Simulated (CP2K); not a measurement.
# AlPNH4OF (SMILES [NH2][Al]([F])[PH]O): B3LYP/6-31G(d) (spherical functions)

Aim: the energy change on altering one bond length of AlPNH4OF at B3LYP/6-31G* (spherical functions), from 2 runs. 

Program for the calculation: CP2K 2026.2.

2 further runs of the same task are left out: 2 that didn't finish. Runs told in other sessions of the task aren't counted.

### 1 The structure to begin with

The species is AlPNH4OF (9 atoms), meant as a singlet with charge 0. As SMILES, `[NH2][Al]([F])[PH]O`. The coordinates come from a PBE0-D4/def2-TZVP relaxation. This is one conformer, not always the lowest.

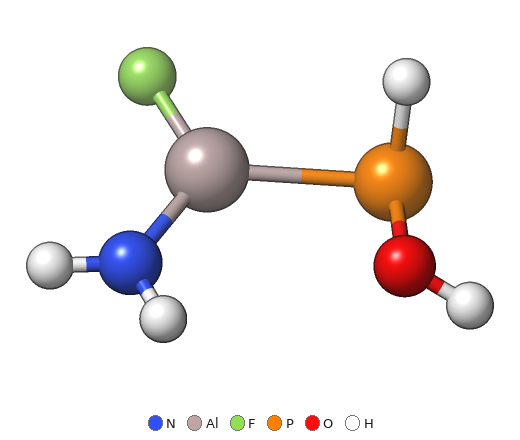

The structure, seen from a chosen angle (nitrogen blue, aluminium light grey, fluorine green, phosphorus orange, oxygen red, hydrogen white).

### 2 A single-point energy at B3LYP/6-31G(d) (spherical functions)

Input file molecule.inp:

```
&GLOBAL
   PROJECT molecule
   RUN_TYPE ENERGY
   PRINT_LEVEL MEDIUM
&END GLOBAL

&FORCE_EVAL
   METHOD Quickstep
   &DFT
      BASIS_SET_FILE_NAME ./6_31gs.basis
      POTENTIAL_FILE_NAME POTENTIAL
      &QS
         METHOD GAPW
         EPS_DEFAULT 1.0E-10
      &END QS
      # plane-wave cutoff in Ry
      &MGRID
         CUTOFF 280
         REL_CUTOFF 50
         NGRIDS 4
      &END MGRID
      &POISSON
         PERIODIC NONE
         POISSON_SOLVER MULTIPOLE
      &END POISSON
      # SCF settings
      &SCF
         SCF_GUESS ATOMIC
         EPS_SCF 1.0E-07
         MAX_SCF 100
         ADDED_MOS 10
         &DIAGONALIZATION
            ALGORITHM STANDARD
         &END DIAGONALIZATION
         &MIXING
            METHOD DIRECT_P_MIXING
            ALPHA 0.4
         &END MIXING
      &END SCF
      &XC
         &XC_FUNCTIONAL
            &HYB_GGA_XC_B3LYP
            &END HYB_GGA_XC_B3LYP
         &END XC_FUNCTIONAL
         &HF
            FRACTION 0.2
            &SCREENING
               EPS_SCHWARZ 1.0E-10
            &END SCREENING
            &MEMORY
               MAX_MEMORY 1050
            &END MEMORY
         &END HF
      &END XC
      &PRINT
         &MOMENTS
            PERIODIC F
            REFERENCE COM
            MAX_MOMENT 1
         &END MOMENTS
         &MO ON
            ENERGIES T
            OCCUPATION_NUMBERS T
            NDIGITS 6
            &EACH
               QS_SCF 0
            &END EACH
            ADD_LAST NUMERIC
         &END MO
         &LOWDIN ON
         &END LOWDIN
         &HIRSHFELD OFF
         &END HIRSHFELD
      &END PRINT
   &END DFT
   # structure
   &SUBSYS
      &CELL
         ABC 12.1 10.4 9.3
         PERIODIC NONE
      &END CELL
      &COORD
         N      1.489200     1.004600    -0.185800
         Al     0.882400    -0.572900     0.285200
         F      1.905300    -1.677400     0.966000
         P     -1.322700    -1.196100    -0.158400
         O     -1.889900     0.351100    -0.471500
         H      0.893900     1.722700    -0.565900
         H      2.431700     1.338900    -0.072400
         H     -1.643200    -1.310200     1.230300
         H     -2.658100     0.293000    -1.044600
      &END COORD
      &TOPOLOGY
         &CENTER_COORDINATES
         &END CENTER_COORDINATES
      &END TOPOLOGY
      &KIND N
         BASIS_SET 6-31Gs
         POTENTIAL ALL
         LEBEDEV_GRID 194
         RADIAL_GRID 100
      &END KIND
      &KIND Al
         BASIS_SET 6-31Gs
         POTENTIAL ALL
         LEBEDEV_GRID 194
         RADIAL_GRID 100
      &END KIND
      &KIND F
         BASIS_SET 6-31Gs
         POTENTIAL ALL
         LEBEDEV_GRID 194
         RADIAL_GRID 100
      &END KIND
      &KIND P
         BASIS_SET 6-31Gs
         POTENTIAL ALL
         LEBEDEV_GRID 194
         RADIAL_GRID 100
      &END KIND
      &KIND O
         BASIS_SET 6-31Gs
         POTENTIAL ALL
         LEBEDEV_GRID 194
         RADIAL_GRID 100
      &END KIND
      &KIND H
         BASIS_SET 6-31Gs
         POTENTIAL ALL
         LEBEDEV_GRID 194
         RADIAL_GRID 100
      &END KIND
   &END SUBSYS
&END FORCE_EVAL
```

Started as:

```sh
$ OMP_NUM_THREADS=1 cp2k.psmp -i molecule.inp -o molecule.out
```

Log:

```text
CP2K| version string:                                       CP2K version 2026.2
[...]
 GLOBAL| Method name                                                        CP2K
[...]
 GLOBAL| Run type                                                         ENERGY
[...]
 DFT| Spin restricted Kohn-Sham (RKS) calculation                            RKS
 DFT| Multiplicity                                                             1
[...]
 DFT| Charge                                                                   0
[...]
 FUNCTIONAL| HYB_GGA_XC_B3LYP:
[...]
 QS| Method:                                                                GAPW
[...]
 QS| Density cutoff [a.u.]:                                                140.0
[...]
 QS| Relative density cutoff [a.u.]:                                        25.0
[...]
                             - Atoms:                                          9
[...]
                             - Spherical basis functions:                     86
[...]
 Number of electrons:                                                         56
[...]
     1 P_Mix/Diag. 0.40E+00    7.6     0.55868947      -816.5509094925 -8.17E+02
[...]
    15 DIIS/Diag.  0.17E-06    1.4     0.00000008      -816.1128340902 -4.55E-13
  *** SCF run converged in    15 steps ***
[...]
  Overlap energy of the core charge distribution:               0.00000061884663
  Self energy of the core charge distribution:               -484.46498861697683
  Core Hamiltonian energy:                                   -342.70375762197125
  Hartree energy:                                             127.16863204667507
  Exchange-correlation energy:                                -18.26776293776131
  Hartree-Fock Exchange energy:                               -13.45803892508792
[...]
                     Mulliken Population Analysis
 #  Atom  Element  Kind  Atomic population                           Net charge
       1     N        1          7.876711                             -0.876711
       2     Al       2         12.205599                              0.794401
       3     F        3          9.451426                             -0.451426
       4     P        4         14.808473                              0.191527
       5     O        5          8.728194                             -0.728194
       6     H        6          0.659341                              0.340659
       7     H        6          0.665457                              0.334543
       8     H        6          1.029396                             -0.029396
       9     H        6          0.575404                              0.424596
 # Total charge                             56.000000                 -0.000000
[...]
  Dipole moment [Debye]
    X= -0.8652980E+00 Y=  0.1834469E+01 Z= -0.1011707E+01  Total=      2.2666208
 ENERGY| Total FORCE_EVAL ( QS ) energy [hartree]           -816.112834090159367
[...]
```

Wall time 29 s (1 thread of Arm Neoverse V2, shared host); peak memory 0.65 GiB.

### 3 The distorted shape at the same level

Input file mol.inp:

```
&FORCE_EVAL
  METHOD QS
  &DFT
    BASIS_SET_FILE_NAME ./6_31gs.basis
    POTENTIAL_FILE_NAME POTENTIAL
    &QS
      METHOD GAPW
      EPS_DEFAULT 1.0E-10
    &END QS
    &MGRID
      CUTOFF 280
      REL_CUTOFF 50
      NGRIDS 4
    &END MGRID
    &POISSON
      PERIODIC NONE
      POISSON_SOLVER MULTIPOLE
    &END POISSON
    &SCF
      SCF_GUESS ATOMIC
      EPS_SCF 1.0E-07
      MAX_SCF 80
      ADDED_MOS 5
      &DIAGONALIZATION
        ALGORITHM STANDARD
      &END DIAGONALIZATION
      &MIXING
        METHOD DIRECT_P_MIXING
        ALPHA 0.4
      &END MIXING
    &END SCF
    &XC
      &XC_FUNCTIONAL
        &HYB_GGA_XC_B3LYP
        &END HYB_GGA_XC_B3LYP
      &END XC_FUNCTIONAL
      &HF
        FRACTION 0.2
        &SCREENING
          EPS_SCHWARZ 1.0E-10
        &END SCREENING
        &MEMORY
          MAX_MEMORY 1050
        &END MEMORY
      &END HF
    &END XC
    &PRINT
      &MOMENTS
        PERIODIC F
        REFERENCE COM
        MAX_MOMENT 1
      &END MOMENTS
      &MO ON
        ENERGIES T
        OCCUPATION_NUMBERS T
        NDIGITS 6
        &EACH
          QS_SCF 0
        &END EACH
        ADD_LAST NUMERIC
      &END MO
      &LOWDIN ON
      &END LOWDIN
      &HIRSHFELD OFF
      &END HIRSHFELD
      &MO_MOLDEN ON
        NDIGITS 8
      &END MO_MOLDEN
    &END PRINT
  &END DFT
  &SUBSYS
    &CELL
      ABC 12.1 10.4 9.7
      PERIODIC NONE
    &END CELL
    &COORD
      N      1.585351     1.038830    -0.602416
      Al     0.978551    -0.538670    -0.131416
      F      2.001451    -1.643170     0.549384
      P     -1.226549    -1.161870    -0.575016
      O     -1.793749     0.385330    -0.888116
      H      0.990051     1.756930    -0.982516
      H      2.527851     1.373130    -0.489016
      H     -1.643200    -1.310200     1.230300
      H     -2.561949     0.327230    -1.461216
    &END COORD
    &TOPOLOGY
      &CENTER_COORDINATES
      &END CENTER_COORDINATES
    &END TOPOLOGY
    &KIND N
      BASIS_SET 6-31Gs
      POTENTIAL ALL
      LEBEDEV_GRID 194
      RADIAL_GRID 100
    &END KIND
    &KIND Al
      BASIS_SET 6-31Gs
      POTENTIAL ALL
      LEBEDEV_GRID 194
      RADIAL_GRID 100
    &END KIND
    &KIND F
      BASIS_SET 6-31Gs
      POTENTIAL ALL
      LEBEDEV_GRID 194
      RADIAL_GRID 100
    &END KIND
    &KIND P
      BASIS_SET 6-31Gs
      POTENTIAL ALL
      LEBEDEV_GRID 194
      RADIAL_GRID 100
    &END KIND
    &KIND O
      BASIS_SET 6-31Gs
      POTENTIAL ALL
      LEBEDEV_GRID 194
      RADIAL_GRID 100
    &END KIND
    &KIND H
      BASIS_SET 6-31Gs
      POTENTIAL ALL
      LEBEDEV_GRID 194
      RADIAL_GRID 100
    &END KIND
  &END SUBSYS
&END FORCE_EVAL

&GLOBAL
  PROJECT mol
  RUN_TYPE ENERGY
  PRINT_LEVEL MEDIUM
&END GLOBAL
```

Started as:

```sh
$ OMP_NUM_THREADS=1 cp2k.psmp -i mol.inp > mol.out 2>&1
```

Log (excerpt; [...] marks lines left out):

```text
CP2K| version string:                                       CP2K version 2026.2
[...]
 GLOBAL| Method name                                                        CP2K
[...]
 GLOBAL| Run type                                                         ENERGY
[...]
 DFT| Spin restricted Kohn-Sham (RKS) calculation                            RKS
 DFT| Multiplicity                                                             1
[...]
 DFT| Charge                                                                   0
[...]
 FUNCTIONAL| HYB_GGA_XC_B3LYP:
[...]
 QS| Method:                                                                GAPW
[...]
 QS| Density cutoff [a.u.]:                                                140.0
[...]
 QS| Relative density cutoff [a.u.]:                                        25.0
[...]
                             - Atoms:                                          9
[...]
                             - Spherical basis functions:                     86
[...]
 Number of electrons:                                                         56
[...]
     1 P_Mix/Diag. 0.40E+00    7.6     0.54439013      -816.4241564868 -8.16E+02
[...]
    16 DIIS/Diag.  0.52E-07    1.4     0.00000003      -816.0803945239  7.96E-13
  *** SCF run converged in    16 steps ***
[...]
  Overlap energy of the core charge distribution:               0.00000055126965
  Self energy of the core charge distribution:               -484.46498861697683
  Core Hamiltonian energy:                                   -342.88525801093567
  Hartree energy:                                             127.33491613888738
  Exchange-correlation energy:                                -18.20520137985230
  Hartree-Fock Exchange energy:                               -13.43665866427825
[...]
                     Mulliken Population Analysis
 #  Atom  Element  Kind  Atomic population                           Net charge
       1     N        1          7.875827                             -0.875827
       2     Al       2         12.193886                              0.806114
       3     F        3          9.449857                             -0.449857
       4     P        4         14.799616                              0.200384
[...]
  Dipole moment [Debye]
    X= -0.6007577E+00 Y=  0.2012501E+01 Z= -0.1822222E+01  Total=      2.7805687
 ENERGY| Total FORCE_EVAL ( QS ) energy [hartree]           -816.080394523945529
[...]
```

It took 30 s on 1 thread of Arm Neoverse V2, shared host; peak memory 0.67 GiB.

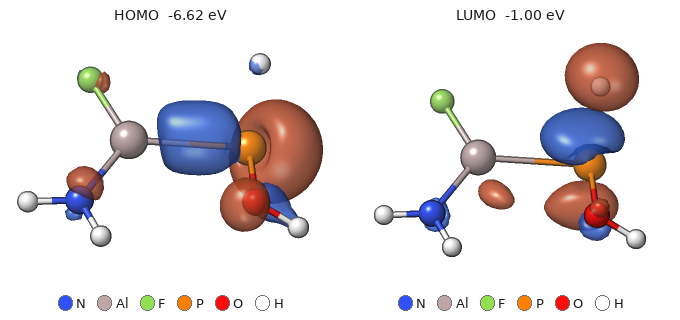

Frontier orbitals of this run, surfaces at ±0.2 Å^-3/2.

### 4 Results

Level: B3LYP/6-31G* (spherical functions).

| quantity | value |
| --- | --- |
| first shape: total energy | -816.11283 Eh |
| first shape: dipole moment | 2.27 D |
| first shape: HOMO energy | -6.44 eV |
| first shape: LUMO energy | -0.58 eV |
| first shape: HOMO–LUMO gap | 5.87 eV |
| distorted shape: total energy | -816.08039 Eh |
| distorted shape: dipole moment | 2.78 D |
| distorted shape: HOMO energy | -6.62 eV |
| distorted shape: LUMO energy | -1.00 eV |
| distorted shape: HOMO–LUMO gap | 5.63 eV |
| energy change with the P4–H8 bond stretched from 1.430 to 1.859 Å | 0.883 eV |

In words: With the P4–H8 bond stretched from 1.430 to 1.859 Å the energy rises by 0.88 eV (85.2 kJ/mol). The first shape isn't relaxed at this level, so the change isn't measured from a minimum.
